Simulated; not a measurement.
# PbO2: how the settings move a single-point run

Aim: see which settings change the result for PbO2, by how much, and at what cost. The cell is built on a prototype (fluorite) and needn't be the phase found in nature.

Computed with an electronic-structure code (reference: DFT, HSE06, plane waves, PAW, unless a step's input says otherwise).

5 further runs of the same task are left out: 5 that didn't finish.

**1. The structure to begin with**

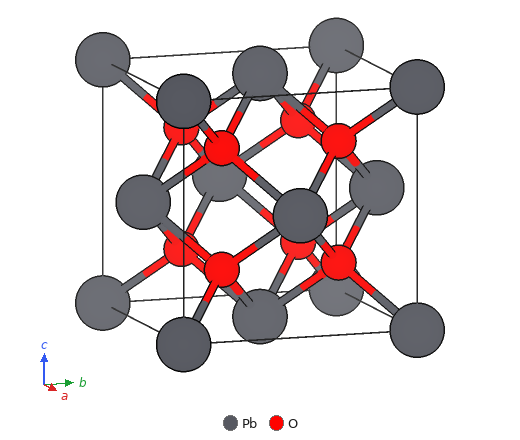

The starting structure, seen slightly off an axis (lead dark grey, oxygen red). Atoms on the faces are drawn again on the opposite ones. The cell drawn here is the conventional one.

Coordinates:

```
Pb O
1.0
     0.00000    2.65817    2.65817
     2.65817    0.00000    2.65817
     2.65817    2.65817    0.00000
Pb O
1 2
Cartesian
  0.0000 0.0000 0.0000
  1.3291 1.3291 1.3291
  3.9873 3.9873 3.9873
```

**2. Reference**

The input, input.yaml:

```yaml
crystal:
  lattice:
    - [0.0, 2.6581699301, 2.6581699301]
    - [2.6581699301, 0.0, 2.6581699301]
    - [2.6581699301, 2.6581699301, 0.0]
  atoms:
    - { symbol: Pb, position: [0.0, 0.0, 0.0] }
    - { symbol: O, position: [0.25, 0.25, 0.25] }
    - { symbol: O, position: [0.75, 0.75, 0.75] }
kpoints:
  mp_grid: { grid: [4, 4, 4] }
hamiltonian:
  xc: hse06
scf:
  occupations: { method: fermi_dirac, width: 0.02 }
  n_extra_bands: 4
output:
  forces: true
  stress: true
  eigenvalues: true
```

Launch:

```bash
$ dft run input.yaml --threads 4 --pin off --max-ram 3686MiB --backend cpu --events-out ev --progress --plain --runs-dir out
```

What it wrote (excerpt; [...] marks lines left out):

```text
Warning: output.stress: scf.convergence.dr2_threshold = 1e-7 eV (the SCF's general default) is looser than the 3e-10 eV advised for a printed stress (1e-10 eV for each atom of the cell: 3). What an SCF threshold leaves in a stress goes as its square root, and in the free energy as the [...]
Warning: output.stress: scf.exx.energy_threshold = 1e-6 eV is looser than the 3e-8 eV advised for a stress under a hybrid functional (1e-8 eV for each atom of the cell: 3). Every SCF of the exchange loop can meet its threshold on dr2 while the loop round them stops early: no threshold on [...]
Warning: RAYON_NUM_THREADS=4 ignored (pool sized by the plan → 4); use --threads N
scf.n_extra_bands = 4 over 13 filled bands (N_el = 26.0): the run solves 17 bands
[...]
Pseudopotentials: kind: paw
Pseudopotential: Pb, paw, valence charge 14, recommended cutoff 420 eV (normal), Pb.paw
Pseudopotential: O, paw, valence charge 6, recommended cutoff 420 eV (normal), O.paw
Functional definition: HSE06
[...]
Crystal: 3 atoms, lattice volume = 37.565 Å³
Basis set: ecut = 420 eV, 725 PW (Γ), exchange–correlation on 54×54×54 points (8 copies of the dense FFT grid, shifted against one another)
Bands: 17, of which v1, the nominal top of the filled ones, is band 13 counted from 1 (12 counted from 0)
Symmetry: 48 space group operations
Space group: Fm-3m (ITA 225), of the structure as read, at distance tolerance 3.3e-5 Å
k-points: 8 of 64
[...]
SCF iter   1: F=—  HF=-13038.373952 eV  |F-HF|=—  |Δ(HF+E_count)|=         —  Δρ=2.58e-3  dr2=2.53e-3  ethr=1.77e-3  ⟨swp⟩=6.8  Hψ=596  notcnv=0
[...]
Frozen-core exchange: fock
[...]
SCF 2 stopped early in 4 iterations: F = -13041.115635 eV  dr2 = 8.26e-6
hybrid outer 1: dexx = +1.808e-2 eV, tail = 4.35e-5 eV
[...]
Frozen-core exchange: fock
[...]
SCF iter   4: F=-13041.115550 eV  HF=-13041.115550 eV  |F-HF|=2.95e-10  |Δ(HF+E_count)|=   2.80e-8  Δρ=8.78e-7  dr2=3.35e-10  ethr=2.55e-10  ⟨swp⟩=3.4  Hψ=303  notcnv=0
[...]
hybrid outer 2: dexx = +5.336e-7 eV, tail = 6.34e-9 eV, Δε = 3.86e-3 eV (about 5.89e-5 eV left of the loop's levels)
hybrid SCF converged: 2 outer / 8 inner (+7 warm-up), last move |dexx| = 5.34e-7 eV, tail = 6.34e-9 eV
Stability not checked: this state was not tested for a lower state beside it, because the functional holds exact exchange (a hybrid, or Hartree-Fock), whose exchange loop this test does not read (fock_operator; see scf.lower_state_search)
Free energy (F): -13041.115550 eV
Frozen-core exchange: fock
[...]
E sigma→0 (E₀):  -13041.114705 eV
Entropy (-TS):   -0.001690 eV (-0.563 meV/atom)
Fermi energy:    9.532674 eV
[...]
--- Forces (eV/Å), atoms counted from 1 ---
  atom   1  Pb    -0.00000000     0.00000000     0.00000000
  atom   2  O      0.00000000    -0.00000000     0.00000000
  atom   3  O      0.00000000     0.00000000    -0.00000000
[...]
--- Stress (GPa, compression-positive) ---
       -4.069163       0.000000      -0.000000
        0.000000      -4.069163      -0.000000
       -0.000000      -0.000000      -4.069163
  P = ⅓ Tr σ = -4.0692 GPa (-40.692 kbar)
--- Band table (eV; the first three rows and the last of 8) ---
  k-point 0: bands = ["-11.1739", "-7.9558", "-7.6188", "-7.6188", "-7.6188", "-7.2590", "-7.2590", "7.2046", "7.2046", "7.2046", "8.0545", "8.0921", "8.0921", "8.0921", "18.1112", "18.1112", "18.1112"]
[...]
```

Wall time 13 s (4 threads of an x86-64 CPU, shared host); peak memory 0.59 GiB.

**3. Changing settings: exchange pbe, correlation pbe, coeff 0.1, omega 0.5**

Changes to input.yaml since step 2:

```diff
@@ -12,3 +12,3 @@
 hamiltonian:
-  xc: hse06
+  xc: { exchange: pbe, correlation: pbe, exx: { coeff: 0.1, omega: 0.5 } }
 scf:
```

Launch:

```bash
$ dft run input.yaml --threads 4 --pin off --max-ram 3686MiB --backend cpu --events-out ev --progress --plain --runs-dir out
```

What it wrote (excerpt; [...] marks lines left out):

```text
Warning: output.stress: scf.convergence.dr2_threshold = 1e-7 eV (the SCF's general default) is looser than the 3e-10 eV advised for a printed stress (1e-10 eV for each atom of the cell: 3). What an SCF threshold leaves in a stress goes as its square root, and in the free energy as the [...]
Warning: output.stress: scf.exx.energy_threshold = 1e-6 eV is looser than the 3e-8 eV advised for a stress under a hybrid functional (1e-8 eV for each atom of the cell: 3). Every SCF of the exchange loop can meet its threshold on dr2 while the loop round them stops early: no threshold on [...]
Warning: RAYON_NUM_THREADS=4 ignored (pool sized by the plan → 4); use --threads N
scf.n_extra_bands = 4 over 13 filled bands (N_el = 26.0): the run solves 17 bands
[...]
[... 3 set-up lines as earlier in the session ...]
Functional definition: unnamed
[...]
Crystal: 3 atoms, lattice volume = 37.565 Å³
Basis set: ecut = 420 eV, 725 PW (Γ), exchange–correlation on 54×54×54 points (8 copies of the dense FFT grid, shifted against one another)
[...]
hybrid outer 2: dexx = +1.194e-9 eV, tail = 2.16e-9 eV, Δε = 3.48e-4 eV (about 3.14e-5 eV left of the loop's levels)
hybrid SCF converged: 2 outer / 9 inner (+7 warm-up), last move |dexx| = 1.19e-9 eV, tail = 2.16e-9 eV
Stability not checked: this state was not tested for a lower state beside it, because the functional holds exact exchange (a hybrid, or Hartree-Fock), whose exchange loop this test does not read (fock_operator; see scf.lower_state_search)
Free energy (F): -13039.363757 eV
Frozen-core exchange: fock
[...]
E sigma→0 (E₀):  -13039.362911 eV
Entropy (-TS):   -0.001691 eV (-0.564 meV/atom)
Fermi energy:    10.278314 eV
[...]
--- Forces (eV/Å), atoms counted from 1 ---
  atom   1  Pb     0.00000000    -0.00000000     0.00000000
  atom   2  O     -0.00000000     0.00000000     0.00000000
  atom   3  O      0.00000000    -0.00000000     0.00000000
[...]
--- Stress (GPa, compression-positive) ---
        3.894270      -0.000000      -0.000000
        0.000000       3.894270       0.000000
       -0.000000       0.000000       3.894270
  P = ⅓ Tr σ = 3.8943 GPa (38.943 kbar)
--- Band table (eV; the first three rows and the last of 8) ---
  k-point 0: bands = ["-9.2729", "-6.1365", "-5.9727", "-5.9727", "-5.9727", "-5.6615", "-5.6615", "8.1016", "8.1148", "8.1148", "8.1148", "8.8954", "8.8954", "8.8954", "17.7103", "17.7103", "17.7103"]
[...]
```

It took 11 s on 4 threads of an x86-64 CPU, shared host; peak memory 0.6 GiB.

Total energies don't compare across a change of functional; the pressure goes from -4.1 to 3.9 GPa. At this fixed cell a higher pressure means that this functional prefers a larger volume than the reference.

**4. Changing settings: exchange pbe, correlation pbe, coeff 0.2, omega 0.1**

Changes to input.yaml since step 2:

```diff
@@ -12,3 +12,3 @@
 hamiltonian:
-  xc: hse06
+  xc: { exchange: pbe, correlation: pbe, exx: { coeff: 0.2, omega: 0.1 } }
 scf:
```

Launch:

```bash
$ dft run input.yaml --threads 4 --pin off --max-ram 3686MiB --backend cpu --events-out ev --progress --plain --runs-dir out
```

What it wrote (excerpt; [...] marks lines left out):

```text
Warning: output.stress: scf.convergence.dr2_threshold = 1e-7 eV (the SCF's general default) is looser than the 3e-10 eV advised for a printed stress (1e-10 eV for each atom of the cell: 3). What an SCF threshold leaves in a stress goes as its square root, and in the free energy as the [...]
Warning: output.stress: scf.exx.energy_threshold = 1e-6 eV is looser than the 3e-8 eV advised for a stress under a hybrid functional (1e-8 eV for each atom of the cell: 3). Every SCF of the exchange loop can meet its threshold on dr2 while the loop round them stops early: no threshold on [...]
Warning: RAYON_NUM_THREADS=4 ignored (pool sized by the plan → 4); use --threads N
scf.n_extra_bands = 4 over 13 filled bands (N_el = 26.0): the run solves 17 bands
[...]
[... 4 set-up lines as earlier in the session ...]
[...]
Crystal: 3 atoms, lattice volume = 37.565 Å³
Basis set: ecut = 420 eV, 725 PW (Γ), exchange–correlation on 54×54×54 points (8 copies of the dense FFT grid, shifted against one another)
[...]
hybrid outer 3: dexx = +1.652e-7 eV, tail = 2.38e-8 eV, Δε = 2.19e-3 eV (about 1.78e-4 eV left of the loop's levels)
hybrid SCF converged: 3 outer / 13 inner (+7 warm-up), last move |dexx| = 1.65e-7 eV, tail = 2.38e-8 eV
Stability not checked: this state was not tested for a lower state beside it, because the functional holds exact exchange (a hybrid, or Hartree-Fock), whose exchange loop this test does not read (fock_operator; see scf.lower_state_search)
Free energy (F): -13040.571893 eV
Frozen-core exchange: fock
[...]
E sigma→0 (E₀):  -13040.571048 eV
Entropy (-TS):   -0.001690 eV (-0.563 meV/atom)
Fermi energy:    9.605041 eV
[...]
--- Forces (eV/Å), atoms counted from 1 ---
  atom   1  Pb     0.00000000    -0.00000000     0.00000000
  atom   2  O      0.00000000     0.00000000     0.00000000
  atom   3  O      0.00000000     0.00000000     0.00000000
[...]
--- Stress (GPa, compression-positive) ---
       -2.128250       0.000000       0.000000
        0.000000      -2.128250      -0.000000
       -0.000000       0.000000      -2.128250
  P = ⅓ Tr σ = -2.1282 GPa (-21.282 kbar)
--- Band table (eV; the first three rows and the last of 8) ---
  k-point 0: bands = ["-10.8031", "-7.6002", "-7.3296", "-7.3296", "-7.3296", "-6.9822", "-6.9822", "7.2934", "7.2934", "7.2934", "7.9795", "8.1748", "8.1748", "8.1748", "18.1499", "18.1499", "18.1499"]
[...]
```

Run time: 12 s. Hardware: 4 threads of an x86-64 CPU, shared host; peak memory 0.59 GiB.

After a change of functional the difference of the totals has no physical meaning; the pressure goes from -4.1 to -2.1 GPa. At this fixed cell a higher pressure means that this functional prefers a larger volume than the reference.

**5. Variant: xc pbe0**

Changes to input.yaml since step 2:

```diff
@@ -12,3 +12,3 @@
 hamiltonian:
-  xc: hse06
+  xc: pbe0
 scf:
```

Launch:

```bash
$ dft run input.yaml --threads 4 --pin off --max-ram 3686MiB --backend cpu --events-out ev --progress --plain --runs-dir out
```

What it wrote (excerpt; [...] marks lines left out):

```text
Warning: output.stress: scf.convergence.dr2_threshold = 1e-7 eV (the SCF's general default) is looser than the 3e-10 eV advised for a printed stress (1e-10 eV for each atom of the cell: 3). What an SCF threshold leaves in a stress goes as its square root, and in the free energy as the [...]
Warning: output.stress: scf.exx.energy_threshold = 1e-6 eV is looser than the 3e-8 eV advised for a stress under a hybrid functional (1e-8 eV for each atom of the cell: 3). Every SCF of the exchange loop can meet its threshold on dr2 while the loop round them stops early: no threshold on [...]
Warning: RAYON_NUM_THREADS=4 ignored (pool sized by the plan → 4); use --threads N
scf.n_extra_bands = 4 over 13 filled bands (N_el = 26.0): the run solves 17 bands
[...]
[... 3 set-up lines as earlier in the session ...]
Functional definition: PBE0
[...]
Crystal: 3 atoms, lattice volume = 37.565 Å³
Basis set: ecut = 420 eV, 725 PW (Γ), exchange–correlation on 54×54×54 points (8 copies of the dense FFT grid, shifted against one another)
[...]
hybrid outer 3: dexx = +1.174e-6 eV, tail = 4.89e-9 eV, Δε = 5.81e-3 eV (about 9.72e-5 eV left of the loop's levels)
hybrid SCF converged: 3 outer / 18 inner (+7 warm-up), last move |dexx| = 1.17e-6 eV, tail = 4.89e-9 eV
Stability not checked: this state was not tested for a lower state beside it, because the functional holds exact exchange (a hybrid, or Hartree-Fock), whose exchange loop this test does not read (fock_operator; see scf.lower_state_search)
Free energy (F): -13038.257640 eV
Frozen-core exchange: fock
[...]
E sigma→0 (E₀):  -13038.256795 eV
Entropy (-TS):   -0.001690 eV (-0.563 meV/atom)
Fermi energy:    9.234171 eV
[...]
--- Forces (eV/Å), atoms counted from 1 ---
  atom   1  Pb    -0.00000000     0.00000000     0.00000000
  atom   2  O      0.00000000     0.00000000    -0.00000000
  atom   3  O      0.00000000     0.00000000     0.00000000
[...]
--- Stress (GPa, compression-positive) ---
       -4.273868      -0.000000       0.000000
        0.000000      -4.273868      -0.000000
        0.000000      -0.000000      -4.273868
  P = ⅓ Tr σ = -4.2739 GPa (-42.739 kbar)
--- Band table (eV; the first three rows and the last of 8) ---
  k-point 0: bands = ["-11.5889", "-8.3631", "-8.0397", "-8.0397", "-8.0397", "-7.6778", "-7.6778", "6.8111", "6.8111", "6.8111", "7.7282", "7.7282", "7.7282", "7.7939", "18.4784", "18.4784", "18.4784"]
[...]
```

It took 12 s on 4 threads of an x86-64 CPU, shared host; peak memory 0.59 GiB.

After a change of functional the difference of the totals has no physical meaning; pressure, gap, moments and forces, where computed, barely move.

**6. Changing settings: exchange pbe, correlation pbe, coeff 0.75, omega 0.3**

Changes to input.yaml since step 2:

```diff
@@ -12,3 +12,3 @@
 hamiltonian:
-  xc: hse06
+  xc: { exchange: pbe, correlation: pbe, exx: { coeff: 0.75, omega: 0.3 } }
 scf:
```

Launch:

```bash
$ dft run input.yaml --threads 4 --pin off --max-ram 3686MiB --backend cpu --events-out ev --progress --plain --runs-dir out
```

What it wrote (excerpt; [...] marks lines left out):

```text
Warning: output.stress: scf.convergence.dr2_threshold = 1e-7 eV (the SCF's general default) is looser than the 3e-10 eV advised for a printed stress (1e-10 eV for each atom of the cell: 3). What an SCF threshold leaves in a stress goes as its square root, and in the free energy as the [...]
Warning: output.stress: scf.exx.energy_threshold = 1e-6 eV is looser than the 3e-8 eV advised for a stress under a hybrid functional (1e-8 eV for each atom of the cell: 3). Every SCF of the exchange loop can meet its threshold on dr2 while the loop round them stops early: no threshold on [...]
Warning: RAYON_NUM_THREADS=4 ignored (pool sized by the plan → 4); use --threads N
scf.n_extra_bands = 4 over 13 filled bands (N_el = 26.0): the run solves 17 bands
[...]
[... 4 set-up lines as earlier in the session ...]
[...]
Crystal: 3 atoms, lattice volume = 37.565 Å³
Basis set: ecut = 420 eV, 725 PW (Γ), exchange–correlation on 54×54×54 points (8 copies of the dense FFT grid, shifted against one another)
[...]
hybrid outer 5: dexx = +2.768e-9 eV, tail = 2.69e-9 eV, Δε = 1.13e-4 eV (about 2.63e-5 eV left of the loop's levels), ΔF = 4.63e-18 eV/Å (tail 4.49e-18)
hybrid SCF converged: 5 outer / 26 inner (+7 warm-up), last move |dexx| = 2.77e-9 eV, tail = 2.69e-9 eV
Stability not checked: this state was not tested for a lower state beside it, because the functional holds exact exchange (a hybrid, or Hartree-Fock), whose exchange loop this test does not read (fock_operator; see scf.lower_state_search)
Free energy (F): -13047.234649 eV
Frozen-core exchange: fock
[...]
E sigma→0 (E₀):  -13047.234649 eV
Fermi energy:    8.206773 eV
[...]
--- Forces (eV/Å), atoms counted from 1 ---
  atom   1  Pb     0.00000000    -0.00000000     0.00000000
  atom   2  O      0.00000000    -0.00000000     0.00000000
  atom   3  O      0.00000000    -0.00000000     0.00000000
[...]
--- Stress (GPa, compression-positive) ---
      -25.336775      -0.000000      -0.000000
        0.000000     -25.336775       0.000000
        0.000000       0.000000     -25.336775
  P = ⅓ Tr σ = -25.3368 GPa (-253.368 kbar)
--- Band table (eV; the first three rows and the last of 8) ---
  k-point 0: bands = ["-16.0735", "-12.6753", "-11.8230", "-11.8230", "-11.8230", "-11.3449", "-11.3449", "5.0941", "5.0941", "5.0941", "6.1800", "6.1800", "6.1800", "8.6116", "18.8385", "18.8385", "18.8385"]
[...]
```

Run time: 17 s. Hardware: 4 threads of an x86-64 CPU, shared host; peak memory 0.6 GiB.

Total energies don't compare across a change of functional; the pressure goes from -4.1 to -25.3 GPa and a gap of 0.85 eV opens on the mesh. At this fixed cell a lower pressure means that this functional prefers a smaller volume than the reference.

**7. Comparison**

| run | ending | energy change | pressure (GPa) | gap (eV) | force (eV/Å) | cycles | time |
| --- | --- | --- | --- | --- | --- | --- | --- |
| reference | converged | - | -4.1 | 0.00 | 0.00 | 15 | 13 s |
| 1: exchange pbe, correlation pbe, coeff 0.1, omega 0.5 | converged | not comparable | 3.9 | 0.00 | 0.00 | 16 | 11 s |
| 2: exchange pbe, correlation pbe, coeff 0.2, omega 0.1 | converged | not comparable | -2.1 | 0.00 | 0.00 | 20 | 12 s |
| 3: xc pbe0 | converged | not comparable | -4.3 | 0.00 | 0.00 | 25 | 12 s |
| 4: exchange pbe, correlation pbe, coeff 0.75, omega 0.3 | converged | not comparable | -25.3 | 0.85 | 0.00 | 33 | 17 s |

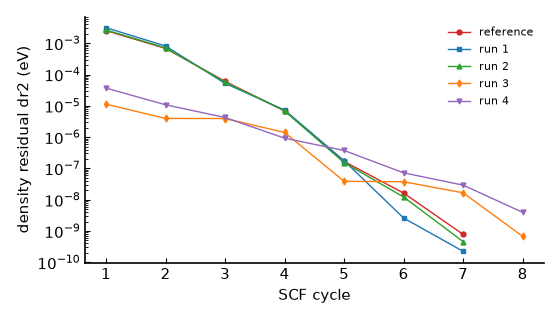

Residual by cycle in the longest SCF loop of each run; runs are numbered as in the table.

The totals of these runs aren't set against each other here.
